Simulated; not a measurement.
# Li3Si4: a trial structure relaxed, part 2 of 2

The task: take a trial cell of Li3Si4 to zero force and stress.

DFT PBE, scalar-relativistic, plane waves, PAW.

## Step 4: Full relaxation

The end of the coarse run is made exact in the group found at a tolerance of 0.06 Å and reduced to its primitive cell.

input.yaml reads:

```yaml
crystal:
  lattice:
    - [2.817786411, 1.6268497429, 5.4946666352]
    - [-2.817786411, 1.6268497429, 5.4946666352]
    - [0.0, -3.2536994859, 5.4946666352]
  atoms:
    - { symbol: Li, position: [0.40782456, 0.9265822378, 0.40782456] }
    - { symbol: Li, position: [0.9265822378, 0.40782456, 0.40782456] }
    - { symbol: Li, position: [0.40782456, 0.40782456, 0.9265822378] }
    - { symbol: Si, position: [0.8487812304, 0.4132646326, 0.8487812304] }
    - { symbol: Si, position: [0.4132646326, 0.8487812304, 0.8487812304] }
    - { symbol: Si, position: [0.8487812304, 0.8487812304, 0.4132646326] }
    - { symbol: Si, position: [0.1269967888, 0.1269967888, 0.1269967888] }
basis:
  ecutwfc: 420
kpoints:
  mp_grid: { grid: [12, 12, 12] }
hamiltonian:
  xc: pbe
scf:
  occupations: { method: gaussian, width: 0.1 }
output:
  forces: true
  stress: true
  eigenvalues: true
  write_density: true
  write_potential: true
  elf: true
  volumetric_format: npy
relax:
  adjacent_minimum: "off"
  f_tol: 0.01
  max_steps: 80
  cell: { stress_tol: 0.05 }
```

The run is started by

```
dft run input.yaml --threads 1 --pin off --max-ram 2560MiB --backend cpu --events-out ev --progress --plain --runs-dir out
```

What it wrote:

```text
Warning: RAYON_NUM_THREADS=1 ignored (pool sized by the plan → 1); use --threads N
[... 9 set-up lines as earlier in the session ...]
Crystal: 7 atoms, lattice volume = 151.129 Å³
Basis set: ecut = 420 eV, 2971 PW (Γ), exchange–correlation on 90×90×90 points (8 copies of the dense FFT grid, shifted against one another)
Bands: 20, of which v1, the nominal top of the filled ones, is band 13 counted from 1 (12 counted from 0)
[... 1 set-up line as earlier in the session ...]
Space group: R3m (ITA 160), of the structure as read, at distance tolerance 5.3e-5 Å
k-points: 189 of 1728 (time reversal used)
[... 8 set-up lines as earlier in the session ...]
SCF iter   1: F=—  HF=-3155.655347 eV  |F-HF|=—  |Δ(HF+E_count)|=         —  Δρ=2.63e-3  dr2=3.17e-2  ethr=1.77e-3  ⟨swp⟩=6.4  Hψ=22625  notcnv=0
preconditioner: auto → Kerker (q_TF=auto, 2.021 Å⁻¹)  [metal: Δε(μ)=0.001 eV  Ē_g=6.959 eV  σ=0.100 eV  W_gap=0.01  n_scr=20 (ndim 8)  ℏωp=13.2 eV  f_vac=0.009  D(μ)=3.06/eV (n_scr^D=14)]
SCF iter   2: F=—  HF=-3155.651342 eV  |F-HF|=—  |Δ(HF+E_count)|=   4.01e-3  Δρ=1.51e-3  dr2=1.02e-2  ethr=1.27e-4  ⟨swp⟩=1.0  Hψ=5292  notcnv=0
SCF iter   3: F=—  HF=-3155.650101 eV  |F-HF|=—  |Δ(HF+E_count)|=   1.24e-3  Δρ=3.16e-4  dr2=4.32e-4  ethr=4.09e-5  ⟨swp⟩=2.1  Hψ=4507  notcnv=0
SCF iter   4: F=—  HF=-3155.650304 eV  |F-HF|=—  |Δ(HF+E_count)|=   2.03e-4  Δρ=1.27e-4  dr2=5.67e-5  ethr=1.73e-6  ⟨swp⟩=2.0  Hψ=4767  notcnv=0
SCF iter   5: F=—  HF=-3155.650366 eV  |F-HF|=—  |Δ(HF+E_count)|=   6.22e-5  Δρ=3.53e-5  dr2=5.29e-6  ethr=2.27e-7  ⟨swp⟩=2.0  Hψ=4680  notcnv=0
SCF iter   6: F=—  HF=-3155.650370 eV  |F-HF|=—  |Δ(HF+E_count)|=   3.63e-6  Δρ=1.13e-5  dr2=5.25e-7  ethr=2.12e-8  ⟨swp⟩=2.0  Hψ=4627  notcnv=0
SCF iter   7: F=-3155.650370 eV  HF=-3155.650370 eV  |F-HF|=4.41e-8  |Δ(HF+E_count)|=   4.07e-7  Δρ=3.40e-6  dr2=4.27e-8  ethr=4.00e-10  ⟨swp⟩=14.0  Hψ=29410  notcnv=0
SCF 1 converged in 7 iterations: F = -3155.650370 eV  dr2 = 4.27e-8
relax step   1: F+E_penalty+E_count = -3155.65037020 eV  Δ(F+E_penalty+E_count) = +0.000e0 eV  max|allowed force component| = 8.041e-2 eV/Å  Δτ_max = 0.0000 Å  P = +0.215 GPa  Ω = 151.129 Å³  (7 SCF iters, dr2 threshold 1.00e-7 eV, accepted)
Crystal: 7 atoms, lattice volume = 152.419 Å³
Basis set: ecut = 420 eV, 3007 PW (Γ), exchange–correlation on 90×90×90 points (8 copies of the dense FFT grid, shifted against one another)
[... 2 set-up lines as earlier in the session ...]
iter 1 solved again at ethr=4.08e-6 eV; its pass at ethr=3.10e-3 eV (dr2=1.02e-3 eV) is discarded
SCF iter   1: F=—  HF=-3155.654914 eV  |F-HF|=—  |Δ(HF+E_count)|=         —  Δρ=6.11e-4  dr2=9.64e-4  ethr=4.08e-6  ⟨swp⟩=3.0  Hψ=23190  notcnv=0
preconditioner: auto → Kerker (q_TF=auto, 2.019 Å⁻¹)  [metal: Δε(μ)=0.004 eV  Ē_g=6.976 eV  σ=0.100 eV  W_gap=0.02  n_scr=20 (ndim 8)  ℏωp=13.1 eV  f_vac=0.002  D(μ)=3.25/eV (n_scr^D=14)]
SCF iter   2: F=—  HF=-3155.654797 eV  |F-HF|=—  |Δ(HF+E_count)|=   1.17e-4  Δρ=3.58e-4  dr2=3.48e-4  ethr=3.86e-6  ⟨swp⟩=1.0  Hψ=3780  notcnv=0
SCF iter   3: F=—  HF=-3155.654763 eV  |F-HF|=—  |Δ(HF+E_count)|=   3.41e-5  Δρ=7.14e-5  dr2=2.94e-5  ethr=1.39e-6  ⟨swp⟩=2.1  Hψ=5228  notcnv=0
SCF iter   4: F=—  HF=-3155.654766 eV  |F-HF|=—  |Δ(HF+E_count)|=   3.25e-6  Δρ=3.09e-5  dr2=4.82e-6  ethr=1.18e-7  ⟨swp⟩=2.5  Hψ=5205  notcnv=0
SCF iter   5: F=-3155.654769 eV  HF=-3155.654768 eV  |F-HF|=3.59e-7  |Δ(HF+E_count)|=   2.33e-6  Δρ=8.62e-6  dr2=2.17e-7  ethr=1.62e-9  ⟨swp⟩=8.5  Hψ=27159  notcnv=0
SCF 2 converged in 5 iterations: F = -3155.654769 eV  dr2 = 2.17e-7
relax step   2: F+E_penalty+E_count = -3155.65476865 eV  Δ(F+E_penalty+E_count) = -4.398e-3 eV  max|allowed force component| = 7.821e-2 eV/Å  Δτ_max = 0.0109 Å  P = +0.023 GPa  Ω = 152.419 Å³  energy of the carried Pulay correction = -8.731e-5 eV  (5 SCF iters, dr2 threshold 4.04e-7 eV, accepted)
Crystal: 7 atoms, lattice volume = 154.400 Å³
Basis set: ecut = 420 eV, 3025 PW (Γ), exchange–correlation on 90×90×90 points (8 copies of the dense FFT grid, shifted against one another)
iter 1 solved again at ethr=4.96e-5 eV; its pass at ethr=3.10e-3 eV (dr2=1.24e-2 eV) is discarded
SCF iter   1: F=—  HF=-3155.663057 eV  |F-HF|=—  |Δ(HF+E_count)|=         —  Δρ=2.11e-3  dr2=1.24e-2  ethr=4.96e-5  ⟨swp⟩=1.0  Hψ=24566  notcnv=0
preconditioner: auto → Kerker (q_TF=auto, 2.014 Å⁻¹)  [metal: Δε(μ)=0.014 eV  Ē_g=6.968 eV  σ=0.100 eV  W_gap=0.08  n_scr=20 (ndim 8)  ℏωp=13.0 eV  f_vac=0.002  D(μ)=3.69/eV (n_scr^D=20)]
SCF iter   2: F=—  HF=-3155.661399 eV  |F-HF|=—  |Δ(HF+E_count)|=   1.66e-3  Δρ=1.22e-3  dr2=4.22e-3  ethr=4.96e-5  ⟨swp⟩=1.0  Hψ=3780  notcnv=0
SCF iter   3: F=—  HF=-3155.660815 eV  |F-HF|=—  |Δ(HF+E_count)|=   5.85e-4  Δρ=2.35e-4  dr2=2.81e-4  ethr=1.69e-5  ⟨swp⟩=2.6  Hψ=5324  notcnv=0
SCF iter   4: F=—  HF=-3155.660821 eV  |F-HF|=—  |Δ(HF+E_count)|=   5.85e-6  Δρ=7.79e-5  dr2=3.70e-5  ethr=1.13e-6  ⟨swp⟩=1.8  Hψ=4885  notcnv=0
SCF iter   5: F=—  HF=-3155.660829 eV  |F-HF|=—  |Δ(HF+E_count)|=   8.73e-6  Δρ=3.27e-5  dr2=4.25e-6  ethr=1.48e-7  ⟨swp⟩=2.5  Hψ=5045  notcnv=0
SCF iter   6: F=-3155.660834 eV  HF=-3155.660834 eV  |F-HF|=4.09e-7  |Δ(HF+E_count)|=   4.11e-6  Δρ=9.38e-6  dr2=2.95e-7  ethr=1.53e-9  ⟨swp⟩=8.9  Hψ=28471  notcnv=0
SCF 3 converged in 6 iterations: F = -3155.660834 eV  dr2 = 2.95e-7
relax step   3: F+E_penalty+E_count = -3155.66083393 eV  Δ(F+E_penalty+E_count) = -6.065e-3 eV  max|allowed force component| = 5.267e-2 eV/Å  Δτ_max = 0.0386 Å  P = -0.079 GPa  Ω = 154.400 Å³  energy of the carried Pulay correction = -2.201e-4 eV  (6 SCF iters, dr2 threshold 3.82e-7 eV, accepted)
[... 12 lines left out ...]
relax step   4: F+E_penalty+E_count = -3155.66210447 eV  Δ(F+E_penalty+E_count) = -1.271e-3 eV  max|allowed force component| = 7.824e-2 eV/Å  Δτ_max = 0.0122 Å  P = -0.063 GPa  Ω = 154.833 Å³  energy of the carried Pulay correction = -2.488e-4 eV  (6 SCF iters, dr2 threshold 3.29e-7 eV, accepted)
[... 11 lines left out ...]
relax step   5: F+E_penalty+E_count = -3155.66343497 eV  Δ(F+E_penalty+E_count) = -1.331e-3 eV  max|allowed force component| = 3.719e-2 eV/Å  Δτ_max = 0.0172 Å  P = -0.119 GPa  Ω = 154.904 Å³  energy of the carried Pulay correction = -2.535e-4 eV  (6 SCF iters, dr2 threshold 3.83e-7 eV, accepted)
[... 11 lines left out ...]
relax step   6: F+E_penalty+E_count = -3155.66385049 eV  Δ(F+E_penalty+E_count) = -4.155e-4 eV  max|allowed force component| = 4.922e-3 eV/Å  Δτ_max = 0.0082 Å  P = -0.005 GPa  Ω = 154.701 Å³  energy of the carried Pulay correction = -2.400e-4 eV  (6 SCF iters, dr2 threshold 8.65e-8 eV, accepted)
[... 13 lines left out ...]
relax step   7: F+E_penalty+E_count = -3155.66388120 eV  Δ(F+E_penalty+E_count) = -3.071e-5 eV  max|allowed force component| = 3.138e-3 eV/Å  Δτ_max = 0.0034 Å  P = +0.010 GPa  Ω = 154.738 Å³  energy of the carried Pulay correction = -2.425e-4 eV  (9 SCF iters, accepted)
[... 13 lines left out ...]
relax step   8: F+E_penalty+E_count = -3155.66388724 eV  Δ(F+E_penalty+E_count) = -6.043e-6 eV  max|allowed force component| = 2.300e-3 eV/Å  Δτ_max = 0.0037 Å  P = +0.002 GPa  Ω = 154.853 Å³  energy of the carried Pulay correction = -2.502e-4 eV  (9 SCF iters, accepted)
[... 1 set-up line as earlier in the session ...]
iter 1 solved again at ethr=4.18e-7 eV; its pass at ethr=3.10e-3 eV (dr2=1.05e-4 eV) is discarded
SCF iter   1: F=—  HF=-3155.664113 eV  |F-HF|=—  |Δ(HF+E_count)|=         —  Δρ=9.32e-5  dr2=4.55e-7  ethr=4.18e-7  ⟨swp⟩=3.0  Hψ=31628  notcnv=0
SCF iter   2: F=—  HF=-3155.664421 eV  |F-HF|=—  |Δ(HF+E_count)|=   3.08e-4  Δρ=4.72e-5  dr2=1.01e-7  ethr=1.82e-9  ⟨swp⟩=2.9  Hψ=6653  notcnv=0
SCF iter   3: F=—  HF=-3155.664518 eV  |F-HF|=—  |Δ(HF+E_count)|=   9.71e-5  Δρ=3.06e-6  dr2=2.47e-9  ethr=4.03e-10  ⟨swp⟩=2.0  Hψ=6182  notcnv=0
SCF iter   4: F=—  HF=-3155.664518 eV  |F-HF|=—  |Δ(HF+E_count)|=   3.47e-7  Δρ=3.88e-7  dr2=6.16e-10  ethr=9.88e-12  ⟨swp⟩=2.0  Hψ=5604  notcnv=0
SCF iter   5: F=—  HF=-3155.664518 eV  |F-HF|=—  |Δ(HF+E_count)|=   1.14e-9  Δρ=1.49e-7  dr2=1.06e-10  ethr=2.46e-12  ⟨swp⟩=2.6  Hψ=5158  notcnv=0
SCF iter   6: F=-3155.664518 eV  HF=-3155.664518 eV  |F-HF|=5.46e-12  |Δ(HF+E_count)|=  6.05e-11  Δρ=5.32e-8  dr2=1.14e-11  ethr=1.00e-12  ⟨swp⟩=6.5  Hψ=16408  notcnv=0
SCF 9 converged in 6 iterations: F = -3155.664518 eV  dr2 = 1.14e-11
relax step   9: F+E_penalty+E_count = -3155.66451845 eV  Δ(F+E_penalty+E_count) = -6.312e-4 eV  max|allowed force component| = 2.493e-3 eV/Å  Δτ_max = 0.0000 Å  P = +0.008 GPa  Ω = 154.853 Å³  stress off target by 1.63e-2 GPa  SCF on the basis re-selected at this cell (its energy is not comparable with the rows above)  (6 SCF iters)
basis re-selected at this cell: Δ(F+E_penalty+E_count) = -6.312e-4 eV, ΔP = +0.007 GPa vs the last step (what re-selecting the basis moved, of the pressure what is left beyond the Pulay correction that the steps carried, after the strain that the cell walked since its last selection, with what the two solves' SCF thresholds leave and, on support functions, any second-order correction that the steps lacked; it is no measure of the basis error at this ecutwfc). This SCF's stress stands 1.63e-2 GPa from its target on what of the cell is left free (relax.cell.stress_tol is 5.00e-2 GPa) and its largest allowed force component is 2.49e-3 eV/Å (relax.f_tol is 1.00e-2 eV/Å): within both
SCF converged after 6 iterations
Free energy (F): -3155.664518 eV
Harris-Foulkes:  -3155.664518 eV  (|F-HF|=5.46e-12)
Internal energy: -3155.644792 eV  (E = F + TS)
E sigma→0 (E₀):  -3155.654655 eV
Entropy (-TS):   -0.019727 eV (-2.818 meV/atom)
Fermi energy:    3.074061 eV
--- Per-component energies (eV) ---
  E_band       = -281.229954
  E_kinetic    = 222.413909
  E_local      = -626.329615  (includes V_loc(G=0)·N_el)
  E_nonlocal   = 4.198684
  E_hartree    = 195.101042
  E_xc         = -250.200922
  E_vxc        = -224.668737  (∫ρ·V_xc dr)
  E_paw        = -2113.214340  (= ΣΔE_a)
  E_vpaw       = -47.046374  (= ΣTr[D̂ρ^β])
  E_aug_tail   = 0.000057  (compensation charges beyond the density's cutoff)
  E_ewald      = -587.613609
  E_smearing   = -0.019727  (= −TS)
  E_closure    = 0.000000  (closes the sum)
  Σ components = -3155.664518   (vs F -3155.664518, Δ=0.00e0)
--- Forces (eV/Å), atoms counted from 1 ---
  atom   1  Li     0.00066484    -0.00038384     0.00129481
  atom   2  Li    -0.00066484    -0.00038384     0.00129481
  atom   3  Li     0.00000000     0.00076769     0.00129481
  atom   4  Si     0.00147724    -0.00085289    -0.00046448
  atom   5  Si    -0.00147724    -0.00085289    -0.00046448
  atom   6  Si    -0.00000000     0.00170577    -0.00046448
  atom   7  Si     0.00000000     0.00000000    -0.00249286
  max |Σ_I F_I| component: 1.84e-6 eV/Å
--- Stress (GPa, compression-positive) ---
        0.016328       0.000000      -0.000000
        0.000000       0.016328       0.000000
       -0.000000       0.000000      -0.007467
  P = ⅓ Tr σ = 0.0084 GPa (0.084 kbar)
--- Band table (eV; the first three rows and the last of 189) ---
  k-point 0: bands = ["-43.2266", "-43.2093", "-43.2093", "-7.6257", "-4.4232", "-2.5584", "-2.5584", "-0.2517", "0.3983", "0.3983", "0.9867", "2.4884", "2.4884", "3.7559", "4.3239", "5.8948", "5.8948", "6.3312", "8.7627", "8.8795"]
  k-point 1: bands = ["-43.2264", "-43.2096", "-43.2093", "-7.5972", "-4.5438", "-2.5874", "-2.4789", "-0.2214", "0.3912", "0.4767", "0.9793", "2.4348", "2.4844", "3.8603", "4.3422", "5.9525", "6.0060", "6.4914", "8.2303", "8.3767"]
  k-point 2: bands = ["-43.2257", "-43.2103", "-43.2093", "-7.5128", "-4.8398", "-2.6616", "-2.3008", "-0.1919", "0.4152", "0.6904", "0.9750", "2.3592", "2.4854", "3.9188", "4.6375", "6.1093", "6.2706", "6.9162", "7.3804", "7.5236"]
  k-point 188: bands = ["-43.2266", "-43.2093", "-43.2093", "-7.5895", "-4.4222", "-2.6449", "-2.6449", "-0.9566", "0.3926", "0.3926", "1.1131", "3.3375", "3.3375", "4.1272", "6.1853", "6.1853", "6.3699", "6.3699", "6.5598", "7.1122"]
--- Relaxed structure (8 steps of the walk, 8 accepted, 1 SCFs on fresh bases) ---
  F+E_penalty+E_count = -3155.66451845 eV   max|allowed force component| = 2.493e-3 eV/Å   (the final SCF, on the basis selected at the relaxed cell)
  cell:  # Å, volume = 154.8535 Å³
    - [2.9065054664400485, 1.67807171343423, 5.291612377476413]
    - [-2.9065054664400485, 1.67807171343423, 5.291612377476413]
    - [4.983573929574986e-34, -3.3561434269166117, 5.291612377461143]
  atoms:
    - { symbol: Li, position: [0.40705103959237576, 0.9212045990102493, 0.4070510395923757] }
    - { symbol: Li, position: [0.9212045990102493, 0.40705103959237576, 0.4070510395923757] }
    - { symbol: Li, position: [0.4070510395923756, 0.4070510395923756, 0.9212045990102491] }
    - { symbol: Si, position: [0.8454994330132042, 0.42958706089090437, 0.8454994330132041] }
    - { symbol: Si, position: [0.42958706089090437, 0.8454994330132042, 0.8454994330132041] }
    - { symbol: Si, position: [0.8454994330132043, 0.8454994330132043, 0.4295870608909043] }
    - { symbol: Si, position: [0.12416263488768682, 0.12416263488768682, 0.12416263488768679] }
```

It took 7.2 min on 1 thread of Intel Xeon at 2.80GHz (Skylake/Cascade Lake), shared host; peak memory 0.87 GiB.

Relaxation path:

| step | energy from step 1 (eV/cell) | largest force component (eV/Å) | pressure (GPa) | volume (Å³) |
| --- | --- | --- | --- | --- |
| 1 | 0.0000 | 0.0804 | 0.21 | 151.13 |
| 2 | -0.0044 | 0.0782 | 0.02 | 152.42 |
| 3 | -0.0105 | 0.0527 | -0.08 | 154.40 |
| 4 | -0.0117 | 0.0782 | -0.06 | 154.83 |
| 5 | -0.0131 | 0.0372 | -0.12 | 154.90 |
| 6 | -0.0135 | 0.0049 | -0.01 | 154.70 |
| 7 | -0.0135 | 0.0031 | 0.01 | 154.74 |
| 8 | -0.0135 | 0.0023 | 0.00 | 154.85 |
| 9 | -0.0141 | 0.0025 | 0.01 | 154.85 |

Step 1 is the start. Step 9 repeats the geometry before it on a plane-wave basis chosen anew for that cell, so its energy need not be comparable with the rows above.

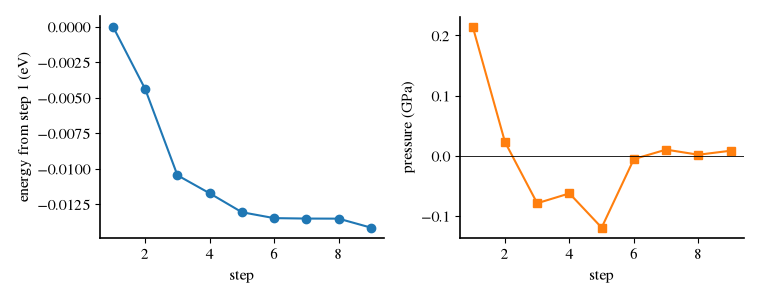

Energy and pressure along the relaxation.

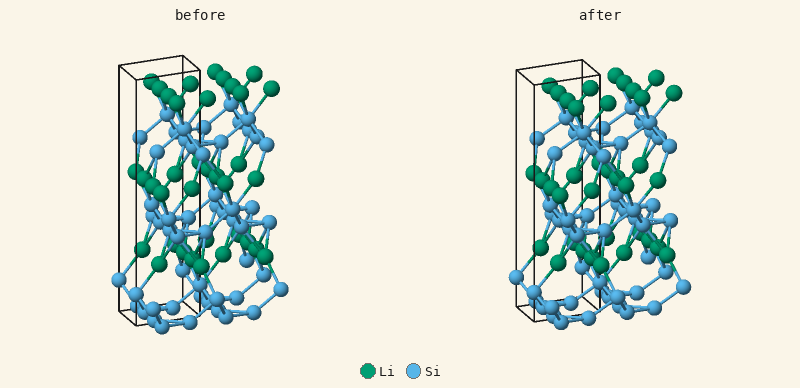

Before and after, at one scale.

Lengths and angles in the start's conventional setting:

|  | before | after | change |
| --- | --- | --- | --- |
| a (Å) | 5.636 | 5.813 | +3.1 % |
| b (Å) | 5.636 | 5.813 | +3.1 % |
| c (Å) | 16.484 | 15.875 | -3.7 % |
| volume (Å³/atom) | 21.59 | 22.12 | +2.5 % |
| shortest distance (Å) | 2.362 | 2.371 | +0.4 % |
| space group (0.01 Å) | R3m | R3m | same |

Forces and stress were held to the start's 6 operations: a distortion of lower symmetry was not tested.

The maps below are laid out on this run's own conventional cell (a, b, c = 5.813, 5.813, 15.875 Å).

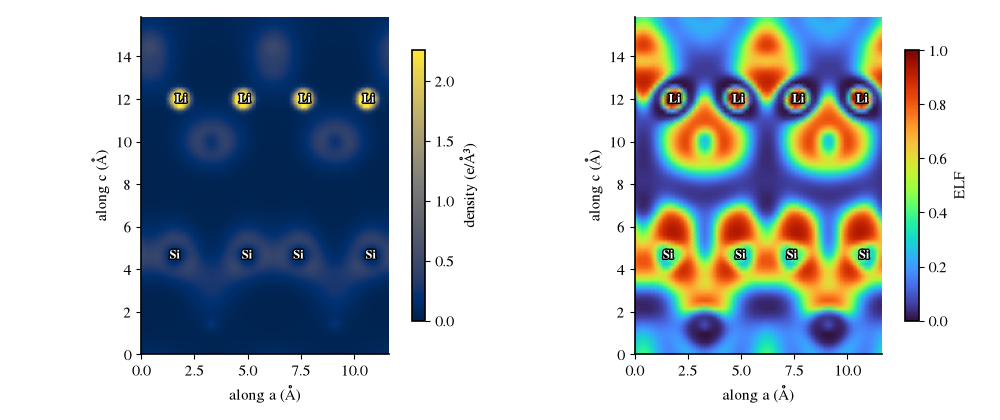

Density (left) and ELF (right) in a lattice plane of the grid's cell (edges 5.81 and 15.87 Å, at 0.139 of the third edge), which holds Li and Si. Only atoms in the plane are labelled; the density scale stops at 2.25 e/Å³. Both are smooth fields of the valence electrons: close to the nuclei they are not physical.

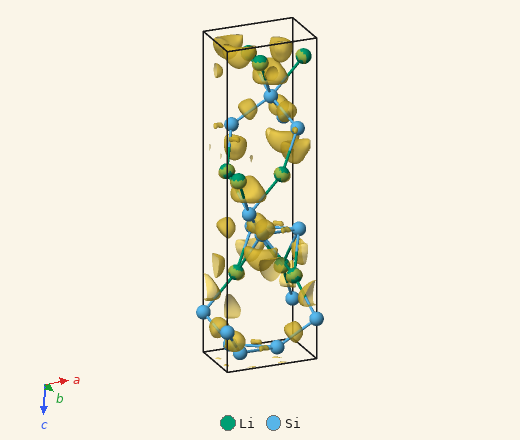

Surface of ELF = 0.85, drawn in one cell.

Maxima of ELF outside the ion cores: 0.96 beside Si, off the lines to its neighbours, 1.1 Å from Si; 0.92 on the Si–Si line, 1.0 Å from Si.

## Step 5: Changing settings: ecutrho_ratio 4, xc lda

input.yaml reads:

```yaml
crystal:
  lattice:
    - [2.9065054664, 1.6780717134, 5.2916123775]
    - [-2.9065054664, 1.6780717134, 5.2916123775]
    - [0.0, -3.3561434269, 5.2916123775]
  atoms:
    - { symbol: Li, position: [0.4070510396, 0.921204599, 0.4070510396] }
    - { symbol: Li, position: [0.921204599, 0.4070510396, 0.4070510396] }
    - { symbol: Li, position: [0.4070510396, 0.4070510396, 0.921204599] }
    - { symbol: Si, position: [0.845499433, 0.4295870609, 0.845499433] }
    - { symbol: Si, position: [0.4295870609, 0.845499433, 0.845499433] }
    - { symbol: Si, position: [0.845499433, 0.845499433, 0.4295870609] }
    - { symbol: Si, position: [0.1241626349, 0.1241626349, 0.1241626349] }
basis:
  ecutwfc: 420
  ecutrho_ratio: 4
kpoints:
  mp_grid: { grid: [12, 12, 12] }
hamiltonian:
  xc: lda
scf:
  occupations: { method: gaussian, width: 0.1 }
output:
  forces: true
  eigenvalues: true
  stress: true
```

The run is started by

```
dft run input.yaml --threads 1 --pin off --max-ram 2560MiB --backend cpu --events-out ev --progress --plain --runs-dir out
```

What it wrote, shortened:

```text
Warning: RAYON_NUM_THREADS=1 ignored (pool sized by the plan → 1); use --threads N
[...]
[... 3 set-up lines as earlier in the session ...]
Functional definition: SPW92
[...]
Crystal: 7 atoms, lattice volume = 154.853 Å³
Basis set: ecut = 420 eV, 3011 PW (Γ)
Bands: 20, of which v1, the nominal top of the filled ones, is band 13 counted from 1 (12 counted from 0)
[... 1 set-up line as earlier in the session ...]
Space group: R3m (ITA 160), of the structure as read, at distance tolerance 5.4e-5 Å
k-points: 189 of 1728 (time reversal used)
[...]
SCF iter   1: F=—  HF=-3037.861627 eV  |F-HF|=—  |Δ(HF+E_count)|=         —  Δρ=4.71e-3  dr2=5.59e-2  ethr=1.77e-3  ⟨swp⟩=6.5  Hψ=22784  notcnv=0
[...]
E sigma→0 (E₀):  -3037.825719 eV
Entropy (-TS):   -0.019466 eV (-2.781 meV/atom)
Fermi energy:    2.885685 eV
[...]
--- Forces (eV/Å), atoms counted from 1 ---
  atom   1  Li    -0.00323334     0.00186677     0.01835109
  atom   2  Li     0.00323334     0.00186677     0.01835109
  atom   3  Li     0.00000000    -0.00373353     0.01835109
  atom   4  Si    -0.04962761     0.02865251     0.02456926
  atom   5  Si     0.04962761     0.02865251     0.02456926
  atom   6  Si    -0.00000000    -0.05730502     0.02456926
  atom   7  Si     0.00000000     0.00000000    -0.12876016
[...]
--- Stress (GPa, compression-positive) ---
       -1.947257      -0.000000      -0.000000
       -0.000000      -1.947257      -0.000000
        0.000000      -0.000000      -1.810997
  P = ⅓ Tr σ = -1.9018 GPa (-19.018 kbar)
--- Band table (eV; the first three rows and the last of 189) ---
  k-point 0: bands = ["-42.4634", "-42.4441", "-42.4441", "-7.7843", "-4.5915", "-2.7364", "-2.7364", "-0.4220", "0.2300", "0.2300", "0.8385", "2.2981", "2.2981", "3.5105", "4.0568", "5.6991", "5.6991", "6.0797", "8.5285", "8.6178"]
[...]
```

Run time: 44 s. Hardware: 1 thread of Intel Xeon at 2.80GHz (Skylake/Cascade Lake), shared host; peak memory 0.76 GiB.

| run | ending | energy change | pressure (GPa) | gap (eV) | force (eV/Å) | cycles | time |
| --- | --- | --- | --- | --- | --- | --- | --- |
| step 4 | converged | - | 0.0 | 0.00 | 0.00 | - | 7.2 min |
| variant | converged | not comparable | -1.9 | 0.00 | 0.13 | 7 | 44 s |

After a change of functional the difference of the totals has no physical meaning; the pressure goes from 0.0 to -1.9 GPa and the largest force goes from 0.00 to 0.13 eV/Å. The numerical grids changed too.

## Step 6: Results

This closing draws on all 2 parts. Changes of volume or cell count from the first structure of part 1.

| quantity | value |
| --- | --- |
| symmetry at the end (tolerance 0.05 Å) | space group R3m (No. 160) |
| conventional cell | a = 5.813 Å, b = 5.813 Å, c = 15.875 Å, α = 90.00°, β = 90.00°, γ = 120.00° |
| volume | 22.12 Å³/atom |
| energy over the elements | +0.23 eV/atom |
| gap on the mesh | none (metal) |

**Reading.** The space group R3m (No. 160) is kept, and the volume per atom grows by 36.2 % from the first guess. With a positive formation energy it can't be a ground state. No finished test with a distortion of lower symmetry is shown, so the end may be a saddle point.
